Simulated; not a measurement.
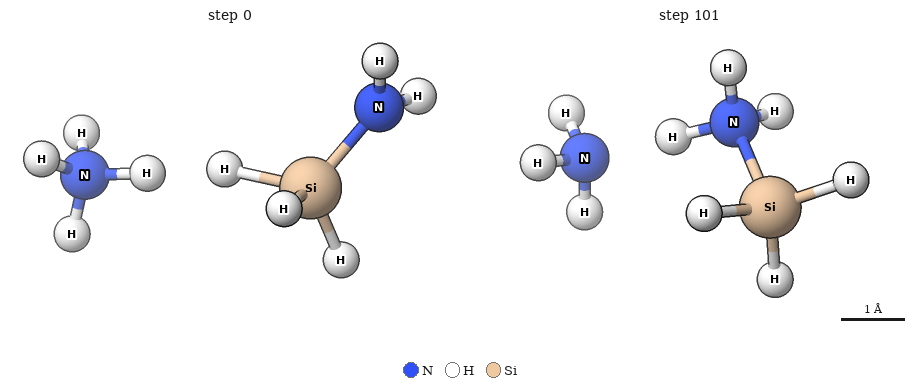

The structure of SiN2H9 (charge +1) before (left) and after (right) a relaxation, at one scale.

A ball-and-stick model, seen at a tilt.

All numbers below come from RKS PBE0-D4/def2-TZVP.

The input:
```yaml
crystal:
  periodic: [false, false, false]
  atoms:
    - {symbol: N, position_ang: [-0.646994, -0.463792, -2.412082]}
    - {symbol: H, position_ang: [0.039923, -0.075605, -3.082676]}
    - {symbol: H, position_ang: [-0.735077, -1.484129, -2.565290]}
    - {symbol: H, position_ang: [-1.567394, -0.014520, -2.565537]}
    - {symbol: H, position_ang: [-0.312780, -0.272239, -1.385082]}
    - {symbol: Si, position_ang: [0.874397, 0.210546, 1.238014]}
    - {symbol: N, position_ang: [-0.104660, 0.540583, 2.596084]}
    - {symbol: H, position_ang: [1.629260, -1.071350, 1.396014]}
    - {symbol: H, position_ang: [0.072405, -0.055192, -0.093945]}
    - {symbol: H, position_ang: [1.705416, 1.395202, 0.858713]}
    - {symbol: H, position_ang: [-0.446879, 1.475432, 2.824473]}
    - {symbol: H, position_ang: [-0.507616, -0.184936, 3.191415]}
basis:
  gaussian: {orbitals: def2-TZVP}
total_charge: 1
hamiltonian: {xc: pbe0, dispersion: d4}
relax: {f_tol: 0.005, max_steps: 200}
```

Command:
```bash
dft run in.yaml --threads 4 --pin off --events-out ev --progress --plain --max-ram 9574MiB
```

> What changed between the two?

After 90 accepted moves (101 points after the start) the energy has fallen by 17.4 kcal/mol. The largest force component goes from 0.75 to 0.0026 eV/Å. The line search rejected the trial steps at points 2, 21, 22, 26, 46, 58, 68, 76 and more of the run, counted from 0. The forces were under the threshold at step 49 (counted from 0), but the run went on from there. H4 moves most after the best rigid fit: 2.51 Å. By element the largest moves are H 2.51 Å, N 1.82 Å, Si 0.53 Å. Among the contacts that change: H4–N7 5.394 → 1.109 Å, N1–H4 1.036 → 1.614 Å, Si6–N7 1.706 → 1.850 Å, Si6–H9 1.577 → 1.474 Å. New bonds form, among them: H4–N7 (5.39 → 1.11 Å). Bonds break, among them: N1–H4 (1.04 → 1.61 Å). Bond angles that change, for instance: H8–Si6–H9 101.6° → 114.2°, Si6–N7–H12 123.6° → 111.8°, Si6–N7–H11 123.2° → 111.8°.

Time and hardware: the PBE0-D4/def2-TZVP relaxation behind this (12 atoms in its input) took 1.9 min (wall time) on 4 threads of AMD EPYC 7B13. The host was shared with other jobs. The program was a development build.
